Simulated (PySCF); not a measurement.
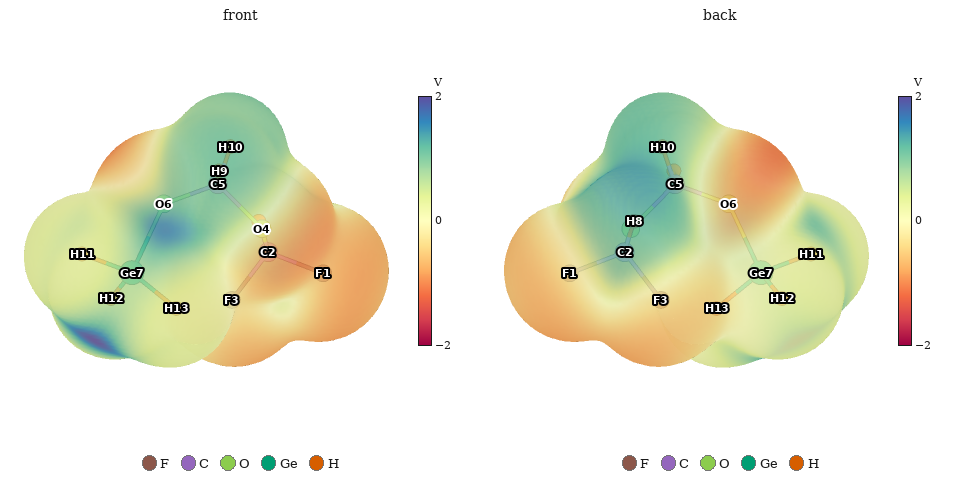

Figure 1: C$_{2}$H$_{6}$F$_{2}$GeO$_{2}$ (SMILES FC(F)OC[O][GeH3]). The molecular electrostatic potential painted on the density surface at 0.002 e/bohr³, seen from the front and from behind; the colour scale runs from red (negative) to blue (positive).

Geometry: GFN2-xTB.

All numbers below come from wB97X-D/def2-SVPD, SCF density, gas phase (PySCF).

```yaml
atoms:
  - { symbol: F, position_ang: [2.7682, -0.3963, -1.0785] }
  - { symbol: C, position_ang: [1.6244, 0.1124, -0.6041] }
  - { symbol: F, position_ang: [0.8682, 0.3912, -1.7112] }
  - { symbol: O, position_ang: [1.0230, -0.7976, 0.1833] }
  - { symbol: C, position_ang: [0.1625, -0.2361, 1.1640] }
  - { symbol: O, position_ang: [-0.8043, 0.5576, 0.6182] }
  - { symbol: Ge, position_ang: [-1.8077, 0.0690, -0.7949] }
  - { symbol: H, position_ang: [1.8355, 1.0773, -0.1087] }
  - { symbol: H, position_ang: [-0.2356, -1.1097, 1.6913] }
  - { symbol: H, position_ang: [0.7536, 0.3810, 1.8603] }
  - { symbol: H, position_ang: [-3.1736, -0.1429, -0.2069] }
  - { symbol: H, position_ang: [-1.7410, 1.2801, -1.6570] }
  - { symbol: H, position_ang: [-1.2776, -1.1857, -1.4021] }
```

### Which sites attract a positive test charge, and which a negative one?

A positive charge is drawn to the negative regions and a negative charge to the positive ones. The most negative region (about −1.1 V) lies over O6, the most positive (about +1.9 V) over Ge7. O6 is a likely acceptor of a hydrogen bond.

### How polar is the molecule by this calculation?

Its dipole moment is 1.72 D.

Cost: the TDDFT wB97X-D/def2-SVPD run behind this (13 atoms in its input) took 66 s on one thread of Arm Neoverse V1, with a peak memory of 0.94 GiB. The host was shared with other jobs.
